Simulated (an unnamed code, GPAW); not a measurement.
# C2 in line between two Pd chains: relaxation, then transmission at several levels, part 4 of 4

Aim: the conductance of C2 in line between two Pd chains after relaxation, and whether geometry, basis or functional moves it most.

GPAW 26.7.0 and the unnamed code; unnamed-code plane waves; relaxation of the junction with the lead ends held; PAW set soft_1 (the session's first sound run).

So far, transmission at the Fermi level (one spin): step 3 (plane-wave reference (PBE)) 2.44; step 5 (GPAW, szp: basis = "szp(dzp)", PBE, GPAW) 1.98; step 6 (minimal basis, PBE, GPAW) 1.84; step 7 (RPBE in the dzp basis: xc = "RPBE") 2.44; step 8 (without the relaxation: geometry = "as built", PBE, GPAW) 2.87.

## (11) Smearing 0.01, mixing 0.02, mixing history 3: width = 0.01, beta = 0.02 and nmaxold = 3

Smearing helps the SCF of a metal converge, but it blurs occupations at band edges near the Fermi level. Mixing changes the road to self-consistency, not its end. The mixing history changes the road to self-consistency, not its end.

This step: GPAW LCAO, PAW setups; Landauer transmission from Green's functions with principal layers (ASE), zero bias (GPAW 26.7.0).

run.py reads:

```python
import json
import numpy as np
from ase import Atoms
from ase.transport.calculators import TransportCalculator
from gpaw import GPAW, FermiDirac
from gpaw.lcao.tools import get_lcao_hamiltonian
from scipy.linalg import eigh

# The junction with lead layers at both ends, along the third cell vector
device = Atoms(
    ['Pd', 'Pd', 'Pd', 'Pd', 'Pd', 'Pd', 'Pd', 'Pd', 'C', 'C', 'Pd', 'Pd', 'Pd', 'Pd', 'Pd', 'Pd', 'Pd', 'Pd'],
    positions=[
        [4.50000, 4.50000, 1.25000],
        [4.50000, 4.50000, 3.75000],
        [4.50000, 4.50000, 6.25000],
        [4.50000, 4.50000, 8.75000],
        [4.50000, 4.50000, 11.25000],
        [4.50000, 4.50000, 13.75000],
        [4.46670, 4.22480, 16.32736],
        [4.59131, 5.09627, 18.77448],
        [4.52085, 4.60353, 20.59936],
        [4.48250, 4.39210, 21.86792],
        [4.36861, 3.90028, 23.69001],
        [4.56822, 4.76796, 26.13247],
        [4.50000, 4.50000, 28.70700],
        [4.50000, 4.50000, 31.20700],
        [4.50000, 4.50000, 33.70700],
        [4.50000, 4.50000, 36.20700],
        [4.50000, 4.50000, 38.70700],
        [4.50000, 4.50000, 41.20700]],
    cell=[[9.0, 0.0, 0.0], [0.0, 9.0, 0.0], [0.0, 0.0, 42.457]],
    pbc=True)

# One principal layer of the lead: the first 5 atoms of the device
lead = Atoms(
    ['Pd', 'Pd', 'Pd', 'Pd', 'Pd'],
    positions=[
        [4.50000, 4.50000, 1.25000],
        [4.50000, 4.50000, 3.75000],
        [4.50000, 4.50000, 6.25000],
        [4.50000, 4.50000, 8.75000],
        [4.50000, 4.50000, 11.25000]],
    cell=[[9.0, 0.0, 0.0], [0.0, 9.0, 0.0], [0.0, 0.0, 12.5]],
    pbc=True)

settings = dict(mode='lcao', basis='dzp', xc='PBE', h=0.2,
                occupations=FermiDirac(0.01), maxiter=250,
                mixer=dict(beta=0.02, nmaxold=3, weight=100.0),
                convergence=dict(density=0.0001))
energies = np.arange(-2, 2 + 1e-9, 0.025)
eta = 0.0001
n1, n2 = 1, 1
# k and -k transmit alike, so half of the mesh across the current serves
mesh = [(i, j) for i in range(n1) for j in range(n2) if (i, j) <= (-i % n1, -j % n2)]
weights = np.array([1 if (i, j) == (-i % n1, -j % n2) else 2 for i, j in mesh]) / (n1 * n2)

# [... helper functions left out ...]
fermi_lead = ground_state(lead, (1, 1, 9), 'lead.txt')
fermi_device = ground_state(device, (1, 1, 2), 'device.txt')
# [... loop over the mesh left out, but for ...]
        # Shift the lead onto the potential of the device's first layer
        shift = ((H[:, 0, 0] - H0[:, 0, 0]) / S0[0, 0]).real.mean()
# [...]
kT = 8.617333e-5 * 300
bias = [0.1, 0.2, 0.5, 1.0, 1.5, 2.0]
# [... integrals and printing left out ...]
```

Started as:

```sh
$ OMP_NUM_THREADS=1 OPENBLAS_NUM_THREADS=1 python run.py
```

The log of the run:

```text
basis functions: device 458, principal layer 135
Fermi level: lead -4.0726 eV, device -4.1294 eV; lead shifted by -0.0236 eV
largest coupling past the next layer 1.08e-04 eV, largest misfit of the first layer 0.174 eV
  E-E_F (eV)   T (one spin)  [channel counts left out]
    -2.000    1.0642e+00
    -1.975    1.0493e+00
    -1.950    1.0471e+00
    -1.925    1.0415e+00
    -1.900    1.0486e+00
    -1.875    1.0603e+00
    -1.850    1.0760e+00
    -1.825    1.0954e+00
    -1.800    1.1178e+00
    -1.775    1.1430e+00
    -1.750    1.1705e+00
    -1.725    1.2003e+00
    -1.700    1.2322e+00
    -1.675    1.2665e+00
    -1.650    1.3031e+00
    -1.625    1.3422e+00
[...]
1.825    6.7820e-02
     1.850    6.7992e-02
     1.875    6.8200e-02
     1.900    6.8443e-02
     1.925    6.8719e-02
     1.950    6.9028e-02
     1.975    6.9368e-02
     2.000    6.9738e-02
conductance at 300 K: 2.3753 G0 a cell; thermopower 25.88 uV/K
current from the zero-bias T(E) at 0.1 V: 17.907 uA
current from the zero-bias T(E) at 0.2 V: 33.176 uA
current from the zero-bias T(E) at 0.5 V: 65.062 uA
current from the zero-bias T(E) at 1.0 V: 96.382 uA
current from the zero-bias T(E) at 1.5 V: 129.68 uA
current from the zero-bias T(E) at 2.0 V: 148.77 uA
```

This step gave:

```
conductance                                    : 2.375 G₀
largest coupling past the next principal layer : 1.08e-4 eV
largest misfit of the first principal layer    : 0.1740 eV
shift that aligns the lead                     : -0.02364 eV
transmission at the Fermi level (one spin)     : 2.565
```

One spin. Table of transmission, zone mean by energy, zero at the Fermi level:

```
energy (eV)  transmission, zone mean
    -2.0000                     1.06
    -1.7500                     1.17
    -1.5000                     1.57
    -1.3250                     1.78
    -1.2500                     1.71
    -1.0000                    0.694
    -0.7500                     1.80
    -0.6500                     1.99
    -0.5000                    0.809
    -0.2500                     1.82
    -0.0500                     2.73
     0.0000                     2.57
     0.2500                    0.309
     0.5000                    0.184
     0.7500                    0.120
     1.0000                   0.0892
     1.2500                   0.0757
     1.5000                   0.0692
     1.7500                   0.0675
     2.0000                   0.0697
```

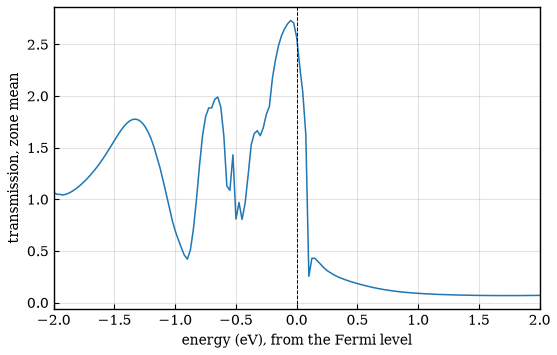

Transmission, zone mean, plotted against energy.

Not self-consistent under bias; the bias window is split evenly. Table of current through one cell, from the zero-bias transmission by bias:

```
bias (V)  current through one cell, from the zero-bias transmission (μA)
   0.100                                                            17.9
   0.200                                                            33.2
   0.500                                                            65.1
   1.000                                                            96.4
   1.500                                                             130
   2.000                                                             149
```

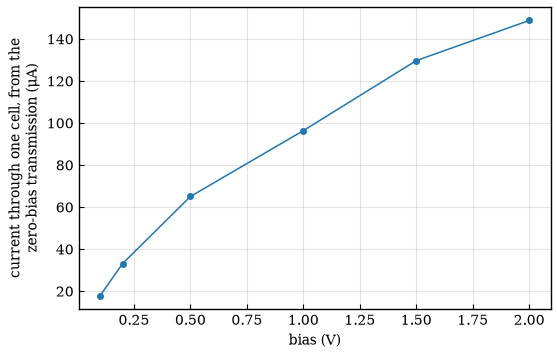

Current through one cell, from the zero-bias transmission against bias.

Table of transmission of the three most open eigenchannels by energy, zero at the Fermi level:

```
energy (eV)  channel 1  channel 2  channel 3
     -2.000      0.787      0.272    0.00511
     -1.800      0.844      0.253     0.0209
     -1.600      0.909      0.398     0.0763
     -1.400      0.940      0.628      0.166
     -1.200      0.902      0.512      0.177
     -1.000      0.640     0.0336     0.0211
     -0.800      0.630      0.371      0.330
     -0.600      0.810      0.710     0.0944
     -0.400      0.914      0.239     0.0790
     -0.200      0.852      0.783      0.536
      0.000      0.939      0.876      0.750
      0.200      0.365     3.6e-7    5.1e-12
      0.400      0.221     3.8e-7          0
      0.600      0.154     3.9e-7          0
      0.800      0.111     4.1e-7          0
      1.000     0.0892     4.3e-7          0
      1.200     0.0777     4.4e-7          0
      1.400     0.0712     4.6e-7          0
      1.600     0.0680     4.8e-7          0
      1.800     0.0677     5.0e-7          0
      2.000     0.0697     5.2e-7          0
```

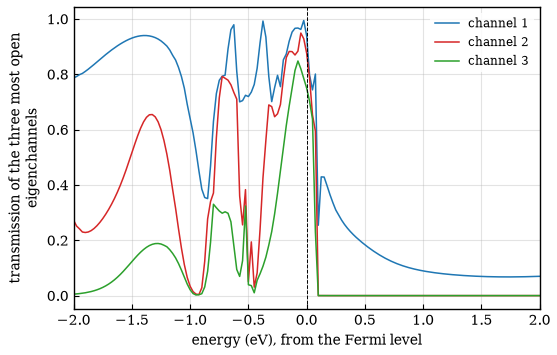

Transmission of the three most open eigenchannels against energy.

The conductance, 2.38 G₀, lies 2.9 % above that of the dzp run.

## (12) Summary of results

| Quantity | Value |
| --- | --- |
| conductance | 2.31 G₀ |
| transmission at the Fermi level, mean of the spins | 2.43 |
| open channels of the lead there | 4 |

**Reading.** In the dzp basis the junction conducts 2.31 G₀ at 300 K, with T = 2.43 a spin at the Fermi level; no smaller basis tried comes within 10 % of that conductance. Relaxation moved atoms by up to 0.61 Å and took the conductance from 2.83 to 2.31 G₀, as a ratio a smaller change than the step from dzp to the minimal basis. Plane waves (PBE) give T = 2.44 there. The scatterer reflects about 39 % of the incoming channels at the Fermi level. At the Fermi level the three most open eigenchannels pass 0.94, 0.88 and 0.61. Measured against the first run (pw-pbe), the nearest curve is that of dzp-RPBE (r.m.s. 0.19) and the farthest that of asbuilt (0.42). Wall time: 129 s (pw-pbe), on a shared host; the plane-wave run used 4 threads. The leads kept an estimated spacing and the cell its length, so the junction may be under some tension or compression. The run had no spin polarisation, so a magnetic state, which chains and small molecules with open shells often have, wasn't tested. An evenly spaced straight chain is an idealisation: free chains tend to dimerise, zigzag or, where a band edge lies near the Fermi level, turn magnetic. The currents use the zero-bias T(E) throughout, which holds only while the bias is small against the distance to the nearest feature. Within about eight thermal energies of the Fermi level ln T(E) bends sharply from one computed energy to the next, or the lead's channel count changes, so the thermal averages, above all the thermopower, rest on an interpolation that may be rough.

[Logs are printed without paths, hosts, clocks, repeated set-up lines and the standing remarks that a program may print on its own settings, such as how far it seeks lower states.]

[Hosts, paths, dates, database ids (printed as entryN), source tags and the programs' standing remarks are cut or masked in the printed files.]
